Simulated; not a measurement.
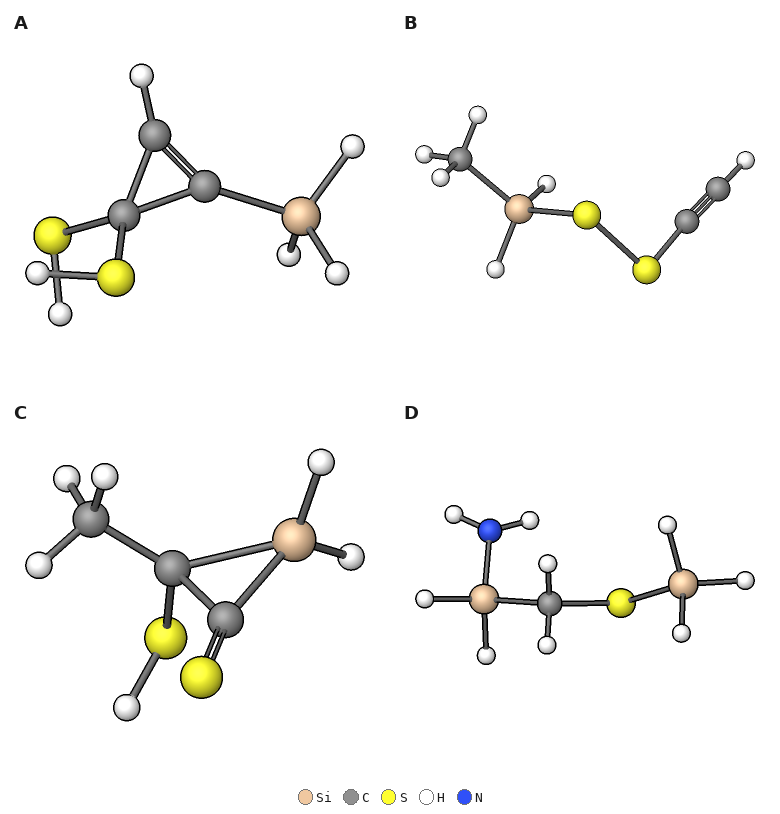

Source: calculation with the program.

Match each picture to its SMILES.
(1) N[SiH2]CS[SiH3]
(2) C#CSS[SiH2]C
(3) C[C@@]1(S)[SiH2]C1=S
(4) [SiH3]C1=CC1(S)S

A is (4), B is (2), C is (3), D is (1).

Run times: 4 timed runs behind this took 11 to 45 s of wall time each, on 2 threads of AMD EPYC 7R13, plus one NVIDIA H100 GPU for 3 of the runs. Shared hosts and GPUs; development build.
